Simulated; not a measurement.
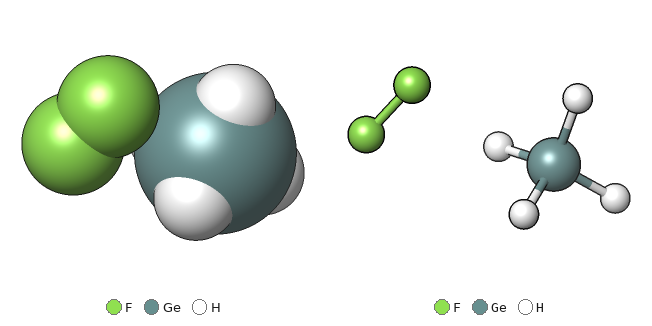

Two views of one molecule.

The geometry was computed by an optimisation with PBE0-D4/def2-TZVP.

> Give the formula.

F₂GeH₄, 7 atoms: 2 fluorine, 1 germanium and 4 hydrogen. Judged by distances it falls into 2 fragments: F2, GeH4.

> What is its SMILES?

FF.[GeH4]

> Count the bonded pairs by element.

4 Ge–H, 1 F–F.

Time and hardware: the PBE0-D4/def2-TZVP relaxation behind this (7 atoms in its input) took 23 s on 4 threads of Arm Neoverse N1. The host was shared with other jobs. The program was a development build.
